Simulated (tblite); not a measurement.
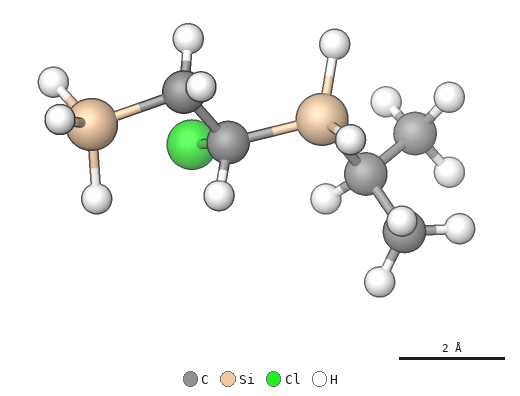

This is the input geometry for a relaxation of C5H15ClSi2. The picture is a ball-and-stick view, seen at a tilt.

These are results of tblite, GFN2-xTB geometry optimisation, gas phase, not measurements.

```xyz
23

C    -2.5190   -0.2330   -1.3314
C    -1.7778   -0.5730   -0.0743
C    -2.7410   -0.7237    1.0644
Si   -0.4988    0.7471    0.2093
C     1.1430    0.0507   -0.2803
Cl    1.4274   -1.5700    0.4042
C     2.3097    0.9253    0.1513
Si    3.8640    0.0678   -0.4424
H    -3.5944   -0.1932   -1.0784
H    -2.1941    0.7553   -1.6541
H    -2.2892   -0.9801   -2.1047
H    -1.2757   -1.5377   -0.2436
H    -3.1132    0.2575    1.4442
H    -2.2729   -1.2554    1.9139
H    -3.6193   -1.3073    0.6884
H    -0.7940    1.8447   -0.7048
H    -0.5145    1.2897    1.5697
H     1.2292   -0.0610   -1.3896
H     2.2495    1.9533   -0.2225
H     2.3015    0.9832    1.2755
H     3.4303   -0.8542   -1.5120
H     4.7606    1.0741   -1.0013
H     4.4838   -0.6331    0.6877
```

Q: Where does the relaxation end?

A: The largest move after the best rigid fit is that of H9, 1.20 Å. By element the largest moves are H 1.20 Å, C 0.61 Å, Si 0.52 Å, Cl 0.20 Å. Near-neighbour distances that change, for instance: Cl6–Si8 3.056 → 3.217 Å, Si4–C5 1.849 → 1.913 Å, C2–Si4 1.860 → 1.906 Å, C7–Si8 1.872 → 1.910 Å. Among the angles between lasting bonds that change: C5–C7–Si8 106.5° → 113.1°, C5–C7–H19 113.6° → 107.3°, Si4–C5–Cl6 112.5° → 106.4°. Among other motions, groups turn about C1–C2 by about 55°, C2–Si4 by about 45°, C7–Si8 by about 25°. The energy falls by 17.1 kcal/mol in 200 geometry steps.

The structure at the end:

```xyz
23

C    -2.2243   -0.4829   -1.3567
C    -1.9115   -0.6210    0.1330
C    -3.1503   -0.2902    0.9602
Si   -0.4519    0.4858    0.6589
C     1.1414   -0.0209   -0.2708
Cl    1.5457   -1.6806    0.2825
C     2.3228    0.8899   -0.0109
Si    3.9664    0.1985   -0.6952
H    -3.0685   -1.1156   -1.6291
H    -2.4801    0.5461   -1.6021
H    -1.3726   -0.7786   -1.9648
H    -1.6546   -1.6683    0.3249
H    -3.4529    0.7422    0.7985
H    -2.9542   -0.4238    2.0212
H    -3.9827   -0.9356    0.6827
H    -0.7292    1.8900    0.3218
H    -0.1794    0.3520    2.0925
H     0.9902   -0.1170   -1.3472
H     2.0939    1.8558   -0.4646
H     2.4137    1.0670    1.0619
H     3.7039   -0.4333   -1.9893
H     4.8806    1.3291   -0.8758
H     4.5488   -0.7615    0.2374
```

After the run, drawn alike:

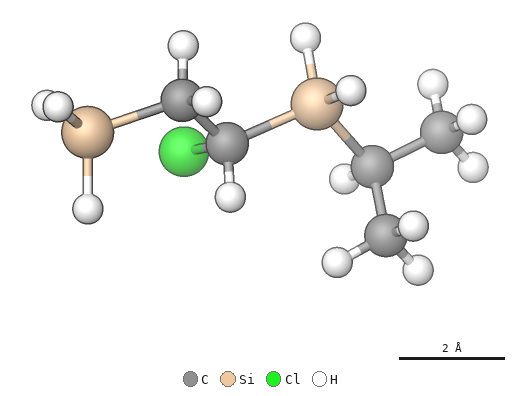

The GFN2-xTB geometry optimisation behind this (23 atoms in its input) took 3.6 s (wall time) on one thread of Arm Neoverse N1, with a peak memory of 0.18 GiB. The host was shared with other jobs.
